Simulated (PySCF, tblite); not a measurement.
# C4H8O2: changes of charge

What do calculations give for the changes of charge of C4H8O2 (`CC(C)OC=O`)?

Computed with tblite 0.8.0 and PySCF 2.14.0 and routines of our own; the level stands in each step. Atoms count from 0.

## Step 1: The system as given

14 atoms, charge 0, multiplicity 1; geometry from: start built from the parent or by distance geometry.

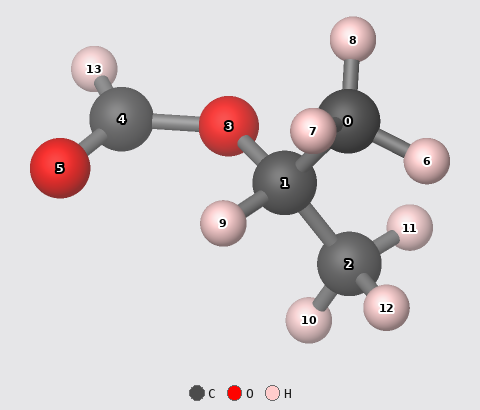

The starting geometry (carbon dark grey, oxygen red, hydrogen pink).

## Step 2: Optimising the geometry with GFN2-xTB

The job: settings as JSON, then the geometry in Å.

```
{"job": {"kind": "relax", "xc": "GFN2-xTB", "basis": "xTB"}, "charge": 0, "multiplicity": 1}
C     -1.036600    -1.167300     0.134600
C     -0.164200     0.035600     0.012700
C     -0.604600     0.837500    -1.135300
O      1.207600    -0.206100     0.028900
C      2.134400     0.203200     0.986300
O      1.840000     0.910000     1.965800
H     -1.857000    -1.047700    -0.653800
H     -1.578300    -1.110000     1.135300
H     -0.503400    -2.110300     0.061100
H     -0.363000     0.656400     0.954100
H     -0.116700     1.812500    -1.251500
H     -0.429800     0.267400    -2.065200
H     -1.712800     1.025300    -1.003800
H      3.183100    -0.107300     0.786400
```

Command:

```
$ OMP_NUM_THREADS=1 python redox_run.py task.json out
```

The driver reads the jobs from task.json and runs them one after another.

Output:

```text
step      E/eV     max force
  0    -564.56359    3.926
  1    -564.98692    4.587
  2    -565.09153    1.877
  3    -565.15587    0.690
  4    -565.19872    0.606
  5    -565.23930    0.895
  6    -565.26707    0.567
  7    -565.28716    0.437
  8    -565.30617    0.397
  9    -565.32203    0.485
 10    -565.33371    0.317
 11    -565.34315    0.291
 12    -565.35086    0.258
 13    -565.35631    0.212
 14    -565.35974    0.133
 15    -565.36216    0.115
 16    -565.36436    0.165
 17    -565.36625    0.153
 18    -565.36754    0.094
 19    -565.36838    0.095
 20    -565.36909    0.109
 21    -565.36976    0.091
 22    -565.37030    0.055
 23    -565.37063    0.037
 24    -565.37079    0.036
 25    -565.37088    0.025
 26    -565.37097    0.022
 27    -565.37107    0.026
 28    -565.37118    0.036
 29    -565.37129    0.035
 30    -565.37141    0.033
 31    -565.37158    0.034
 32    -565.37180    0.042
 33    -565.37210    0.062
 34    -565.37257    0.066
 35    -565.37347    0.091
 36    -565.37543    0.150
 37    -565.37729    0.243
 38    -565.38179    0.180
 39    -565.38702    0.190
 40    -565.39261    0.213
 41    -565.39667    0.244
 42    -565.40377    0.421
 43    -565.40860    0.316
 44    -565.41325    0.154
 45    -565.41626    0.128
 46    -565.42176    0.233
 47    -565.42566    0.141
 48    -565.42957    0.149
 49    -565.43150    0.111
 50    -565.43314    0.137
 51    -565.43574    0.137
 52    -565.43935    0.136
 53    -565.44129    0.122
 54    -565.44258    0.113
 55    -565.44381    0.106
 56    -565.44517    0.080
 57    -565.44604    0.056
 58    -565.44698    0.061
 59    -565.44763    0.084
 60    -565.44828    0.073
 61    -565.44912    0.106
 62    -565.44998    0.086
 63    -565.45122    0.136
 64    -565.45234    0.146
 65    -565.45390    0.100
 66    -565.45543    0.093
 67    -565.45666    0.083
 68    -565.45753    0.108
 69    -565.45849    0.096
 70    -565.45928    0.059
 71    -565.45973    0.050
 72    -565.46000    0.045
 73    -565.46023    0.041
 74    -565.46048    0.047
 75    -565.46076    0.054
 76    -565.46109    0.051
 77    -565.46145    0.050
 78    -565.46187    0.057
 79    -565.46231    0.053
 80    -565.46273    0.044
 81    -565.46307    0.052
 82    -565.46351    0.060
 83    -565.46401    0.057
 84    -565.46443    0.039
 85    -565.46462    0.029
 86    -565.46470    0.025
 87    -565.46476    0.018
 88    -565.46480    0.011
 89    -565.46482    0.008
```

Step by step: (not every step is listed)

```csv
step,energy from step 0 (eV),largest force (eV/Å)
0,0.0000,3.9260
1,-0.4233,4.5872
2,-0.5279,1.8774
3,-0.5923,0.6904
4,-0.6351,0.6060
5,-0.6757,0.8946
6,-0.7035,0.5673
7,-0.7236,0.4369
8,-0.7426,0.3971
15,-0.7986,0.1148
22,-0.8067,0.0549
29,-0.8077,0.0346
36,-0.8118,0.1499
43,-0.8450,0.3159
50,-0.8696,0.1375
57,-0.8825,0.0561
64,-0.8888,0.1465
71,-0.8961,0.0497
78,-0.8983,0.0570
84,-0.9008,0.0390
85,-0.9010,0.0286
86,-0.9011,0.0248
87,-0.9012,0.0182
88,-0.9012,0.0112
89,-0.9012,0.0079
```

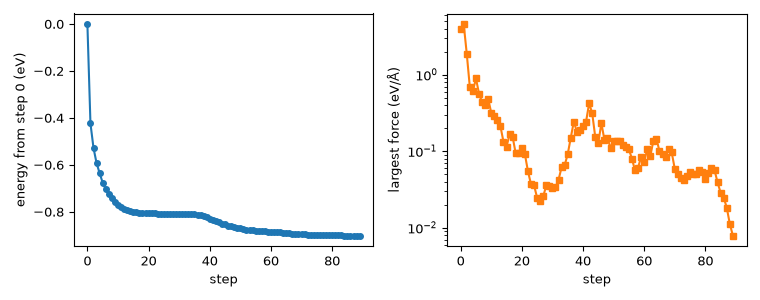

Energy and largest force along the relaxation.

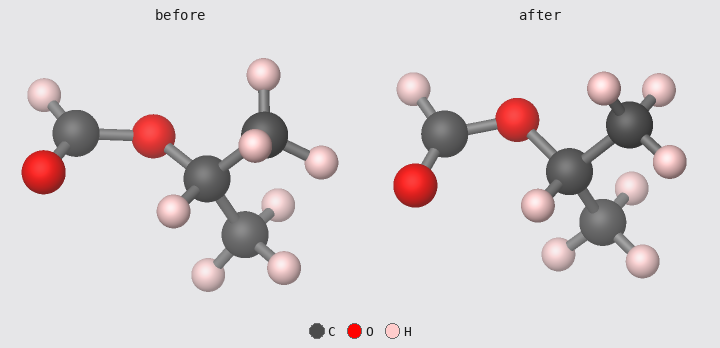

The geometry before (left) and after (right).

Close pairs (by a distance rule), those that changed most:

```csv
bond,before (Å),after (Å),change (Å)
O3–C4,1.394,1.315,-0.079
C0–H6,1.144,1.086,-0.058
C1–C2,1.468,1.524,+0.056
C0–H7,1.139,1.087,-0.052
C1–O3,1.393,1.444,+0.051
C1–H9,1.145,1.097,-0.048
C4–O5,1.243,1.196,-0.047
C2–H12,1.132,1.086,-0.045
```

The next job starts from the end point, and lists it.

## Step 3: Vibrational analysis with GFN2-xTB

The job: settings as JSON, then the geometry in Å.

```
{"job": {"kind": "ir", "xc": "GFN2-xTB", "basis": "xTB"}, "charge": 0, "multiplicity": 1}
C     -1.099854    -1.208024     0.176858
C     -0.245965     0.050730     0.121772
C     -0.463866     0.836717    -1.165957
O      1.137123    -0.359654     0.187953
C      1.950648     0.318474     0.967651
O      1.684786     1.256666     1.660315
H     -2.151819    -0.940005     0.140557
H     -0.907301    -1.756827     1.095145
H     -0.865386    -1.849897    -0.668509
H     -0.445384     0.692096     0.989528
H      0.167281     1.722212    -1.179076
H     -0.217848     0.217015    -2.025111
H     -1.502476     1.146879    -1.237192
H      2.958704    -0.127327     0.891734
```

Output:

```text
mode    cm-1     km/mol
  1     -14.6      1.98
  2     178.8      0.14
  3     196.4      4.36
  4     229.4      5.30
  5     257.1     10.32
  6     335.8      0.48
  7     441.6      9.56
  8     475.2     12.86
  9     732.6     10.90
 10     854.1     12.13
 11     939.3      4.59
 12     942.3      5.31
 13     948.3      7.05
 14     971.8      0.70
 15    1130.1    119.37
 16    1151.3     14.55
 17    1178.7     93.93
 18    1182.3    128.43
 19    1302.1      4.73
 20    1308.9      7.55
 21    1361.0     32.04
 22    1395.7     11.74
 23    1407.4      5.75
 24    1472.8      2.18
 25    1482.2      2.80
 26    1483.5      2.72
 27    1494.3      7.39
 28    1788.6    531.80
 29    2812.5    108.84
 30    2915.8     16.79
 31    3040.8     10.03
 32    3044.0     11.40
 33    3047.4     30.55
 34    3049.6     21.75
 35    3050.9      4.21
 36    3055.6     43.73
ZPE 303.090  H(298)-E 324.679  G(298)-E 221.201 kJ/mol  S 347.07 J/(mol K)
```

The strongest bands and the atoms that carry them (share of the mass-weighted mode):

```csv
cm⁻¹,km/mol,atoms
1130,119.4,"C1 29 %, H12 12 %, H6 11 %"
1179,93.9,"O3 25 %, C4 24 %, C1 14 %"
1182,128.4,"O3 26 %, C1 18 %, C4 13 %"
1361,32.0,H13 85 %
1789,531.8,"C4 60 %, O5 38 %"
2812,108.8,H13 94 %
3047,30.6,"H7 61 %, H11 14 %, H8 12 %"
3056,43.7,"H6 56 %, H12 36 %"
```

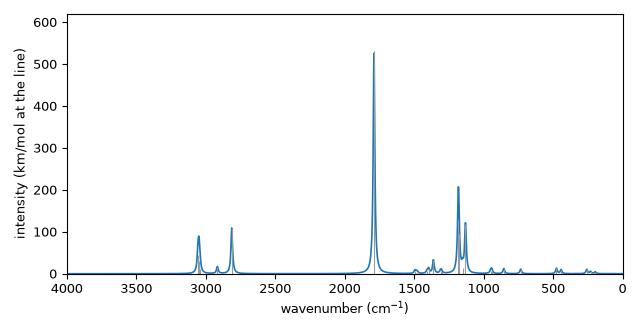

The infrared spectrum from these modes, unscaled. Lines are broadened to a width of 14 cm⁻¹ (Lorentzian).

## Step 4: Geometry optimisation at PBE0-D3(BJ)/def2-SVP

The job, as its differences from that of step 3:

```diff
@@ -1,2 +1,2 @@
-{"job": {"kind": "ir", "xc": "GFN2-xTB", "basis": "xTB"}, "charge": 0, "multiplicity": 1}
+{"job": {"xc": "PBE0", "basis": "def2-SVP", "d3": "d3bj", "grid": 1, "kind": "geom"}, "charge": 0, "multiplicity": 1}
 C     -1.099854    -1.208024     0.176858
```

Output:

```text
step   0  E = -307.13078695  max force = 0.013502
step   1  E = -307.13213069  max force = 0.003723
step   2  E = -307.13228478  max force = 0.001714
step   3  E = -307.13237446  max force = 0.000511
step   4  E = -307.13237913  max force = 0.000366
optimisation converged
```

It took 25 s on 1 thread of Arm Neoverse V2, shared host.

Step by step:

```csv
step,energy from step 0 (eV),largest force component (eV/Å)
0,0.0000,0.6943
1,-0.0366,0.1914
2,-0.0408,0.0881
3,-0.0432,0.0263
4,-0.0433,0.0188
```

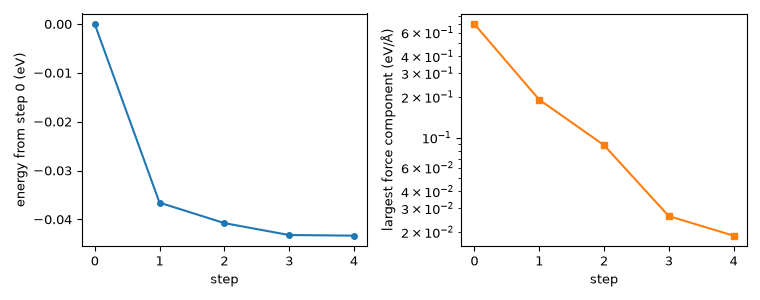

Energy and largest force along the relaxation.

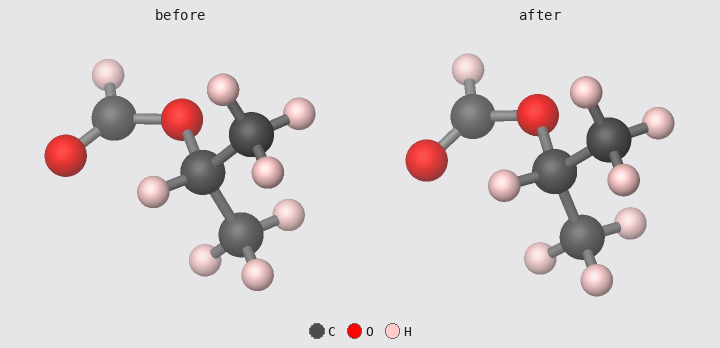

Before and after, at one scale.

Close pairs (by a distance rule), those that changed most:

```csv
bond,before (Å),after (Å),change (Å)
C2–H12,1.086,1.100,+0.014
C0–H8,1.087,1.101,+0.014
C0–H6,1.086,1.100,+0.013
C2–H11,1.088,1.101,+0.013
C0–H7,1.087,1.099,+0.012
O3–C4,1.315,1.327,+0.012
C2–H10,1.087,1.099,+0.011
C0–C1,1.522,1.512,-0.010
```

The end geometry stands in the next job.

```csv
at the end point,value
point group (found at 0.08 Å tolerance),C1
"rotational constants (GHz, main isotopes)","6.434, 2.520, 2.117"
dipole moment (D),2.02
```

## Step 5: Harmonic vibrations (C4H8O2): PBE0-D3(BJ)/def2-SVP

The job: settings as JSON, then the geometry in Å.

```
{"job": {"xc": "PBE0", "basis": "def2-SVP", "d3": "d3bj", "grid": 2, "kind": "hessian"}, "charge": 0, "multiplicity": 1}
C     -1.181921    -1.205170     0.092045
C     -0.270189    -0.001602     0.173053
C     -0.399068     0.944406    -1.004270
O      1.076468    -0.515874     0.229864
C      1.989921     0.220567     0.850476
O      1.809191     1.283695     1.373408
H     -2.233239    -0.884586     0.059895
H     -1.044498    -1.857635     0.965971
H     -0.969487    -1.792247    -0.814337
H     -0.447708     0.555969     1.106598
H      0.271933     1.806006    -0.882104
H     -0.151392     0.427948    -1.944183
H     -1.429592     1.322151    -1.077035
H      2.966453    -0.308068     0.816528
```

Output:

```text
coarse grid: 11480 points
cycle   1  E = -306.9283363917  dE =  7.323e-01  |g| = 8.597e-01  |ddm| = 3.668e+00
cycle   2  E = -306.6150540248  dE =  3.133e-01  |g| = 1.539e+00  |ddm| = 1.859e+00
cycle   3  E = -307.0620432853  dE = -4.470e-01  |g| = 2.677e-01  |ddm| = 1.337e+00
cycle   4  E = -307.0754792273  dE = -1.344e-02  |g| = 7.809e-02  |ddm| = 2.561e-01
cycle   5  E = -307.0765070768  dE = -1.028e-03  |g| = 2.087e-02  |ddm| = 5.948e-02
cycle   6  E = -307.0766029083  dE = -9.583e-05  |g| = 4.097e-03  |ddm| = 1.841e-02
cycle   7  E = -307.0766065040  dE = -3.596e-06  |g| = 9.005e-04  |ddm| = 3.899e-03
final grid: 110224 points
cycle   8  E = -307.1324184387  dE = -1.762e-05  |g| = 1.194e-02  |ddm| = 2.801e-02
cycle   9  E = -307.1323865546  dE =  3.188e-05  |g| = 1.763e-02  |ddm| = 2.186e-02
cycle  10  E = -307.1324469160  dE = -6.036e-05  |g| = 2.036e-03  |ddm| = 1.318e-02
cycle  11  E = -307.1324477283  dE = -8.123e-07  |g| = 3.590e-04  |ddm| = 1.628e-03
cycle  12  E = -307.1324477506  dE = -2.229e-08  |g| = 1.320e-04  |ddm| = 3.742e-04
cycle  13  E = -307.1324477542  dE = -3.658e-09  |g| = 2.221e-05  |ddm| = 1.328e-04
cycle  14  E = -307.1324477544  dE = -1.085e-10  |g| = 7.022e-06  |ddm| = 2.878e-05
cycle  15  E = -307.1324477544  dE = -1.137e-11  |g| = 1.094e-06  |ddm| = 7.025e-06
converged SCF energy = -307.1324477544

mode    cm-1
  1      62.6
  2     213.5
  3     227.4
  4     253.4
  5     281.5
  6     354.3
  7     435.7
  8     493.5
  9     782.9
 10     849.7
 11     930.5
 12     941.9
 13     954.0
 14    1049.6
 15    1143.0
 16    1180.6
 17    1199.0
 18    1275.9
 19    1348.0
 20    1373.7
 21    1402.8
 22    1404.7
 23    1408.5
 24    1455.3
 25    1456.8
 26    1467.4
 27    1483.2
 28    1876.3
 29    3054.4
 30    3063.8
 31    3066.8
 32    3099.1
 33    3162.8
 34    3168.0
 35    3173.3
 36    3176.4
ZPE 312.646  H(298)-E 333.335  G(298)-E 232.990 kJ/mol  S 336.56 J/(mol K)
```

Wall time 4.9 min (1 thread of Arm Neoverse V2, shared host); peak memory 1.7 GiB.

Zero-point energy 312.65 kJ/mol (xTB gave 303.09).

[end of part 1 of 3]
